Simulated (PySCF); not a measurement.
# C4H6 (2-butyne) at MP2/6-311G(d,p)

Aim: the vertical ionisation energy of C4H6 (2-butyne) at MP2/6-311G**, from 2 runs. The job is set up through a Python script.

The calculation is run with PySCF 2.14.0.

## (1) The structure to begin with

C4H6 has 10 atoms, charge 0, and is taken as a singlet. SMILES: `CC#CC`. The coordinates come from a PBE0-D4/def2-TZVP relaxation.

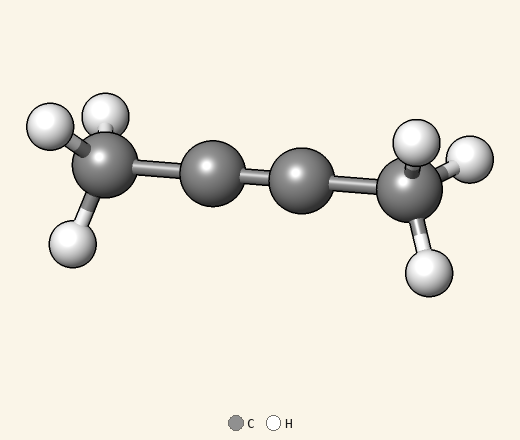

The structure, seen from a chosen angle (carbon grey, hydrogen white).

## (2) The energy at MP2/6-311G(d,p)

File input.py:

```python
from pyscf import gto, mp

molecule = gto.M(
    atom='''
C     -1.867805     2.289025    -2.490848
C     -0.536493     0.663294    -0.728678
C      0.566540    -0.683136     0.730379
C      1.899364    -2.308300     2.491982
H     -2.939658     1.177677    -3.862978
H     -3.196094     3.525095    -1.503844
H     -0.550477     3.485978    -3.538701
H      3.936300    -2.258601     2.153532
H      1.568851    -1.718139     4.443691
H      1.276510    -4.269458     2.311135
''',
    unit='bohr',
    max_memory=1860,
    verbose=3,
    charge=0,
    basis='6-311g**',
)

mf = molecule.RHF()
mf.conv_tol = 1e-10
mf.kernel()
if not mf.converged:
    mf = mf.newton().run(mf.mo_coeff, mf.mo_occ)

pt = mp.MP2(mf, frozen=4).run()
e_tot = pt.e_tot
print('E(%s) = %.9f' % ('MP2', e_tot))
```

Run with:

```
$ OMP_NUM_THREADS=1 python input.py
```

What it wrote:

```text
converged SCF energy = -154.94752563405
E(RMP2) = -155.515136412267  E_corr = -0.567610778217466
E(SCS-RMP2) = -155.512002868075  E_corr = -0.564477234024699
E(MP2) = -155.515136412
```

Wall time 3.6 s (1 thread of Arm Neoverse V1, shared host); peak memory 0.3 GiB.

## (3) The doublet cation, same level

File calc.py:

```python
from pyscf import gto, mp

mol = gto.M(
    atom=[
    ('C', (-0.988400, 1.211300, -1.318100)),
    ('C', (-0.283900, 0.351000, -0.385600)),
    ('C', (0.299800, -0.361500, 0.386500)),
    ('C', (1.005100, -1.221500, 1.318700)),
    ('H', (-1.555600, 0.623200, -2.044200)),
    ('H', (-1.691300, 1.865400, -0.795800)),
    ('H', (-0.291300, 1.844700, -1.872600)),
    ('H', (2.083000, -1.195200, 1.139600)),
    ('H', (0.830200, -0.909200, 2.351500)),
    ('H', (0.675500, -2.259300, 1.223000)),
],
    verbose=3,
    basis='6-311g**',
    charge=1,
    max_memory=1860,
    spin=1,
)

calc0 = mol.UHF()
calc0.conv_tol = 1e-10
calc0.kernel()
if not calc0.converged:
    calc0 = calc0.newton().run(calc0.mo_coeff, calc0.mo_occ)

pt = mp.MP2(calc0, frozen=4).run()
e_final = pt.e_tot
print('E(%s) = %.9f' % ('MP2', e_final))
```

Run with:

```
$ OMP_NUM_THREADS=1 python calc.py
```

What it wrote:

```text
converged SCF energy = -154.640681087305  <S^2> = 0.75492609  2S+1 = 2.00492
E(UMP2) = -155.154708567239  E_corr = -0.514027479933727
E(SCS-UMP2) = -155.153727136176  E_corr = -0.513046048871244
E(MP2) = -155.154708567
```

Wall time 6 s (1 thread of Arm Neoverse V1, shared host); peak memory 0.31 GiB.

## (4) Outcome

At MP2/6-311G**, 4 core orbitals frozen:

| quantity | value |
| --- | --- |
| singlet C4H6: total energy | -155.51514 Eh |
| singlet C4H6: dipole moment (Hartree–Fock density) | 0.00 D |
| singlet C4H6: HOMO energy (Hartree–Fock orbitals) | -9.81 eV |
| singlet C4H6: LUMO energy (Hartree–Fock orbitals) | 4.37 eV |
| singlet C4H6: HOMO–LUMO gap (Hartree–Fock orbitals) | 14.18 eV |
| singlet C4H6: correlation energy (4 core orbitals frozen) | -567.6 mEh |
| doublet cation: total energy | -155.15471 Eh |
| doublet cation: HOMO energy (Hartree–Fock orbitals) (highest over α and β) | -17.48 eV |
| doublet cation: LUMO energy (Hartree–Fock orbitals) (lowest over α and β) | -6.94 eV |
| doublet cation: correlation energy (4 core orbitals frozen) | -514.0 mEh |
| doublet cation: ⟨S²⟩ of the reference determinant | 0.755 |
| vertical ionisation energy (to the doublet cation) | 9.808 eV |

In words: The vertical ionisation energy comes to 9.81 eV (226 kcal/mol). Mulliken charges (singlet C4H6) of the mean-field density run from -0.19 on C4 to +0.12 on H5.
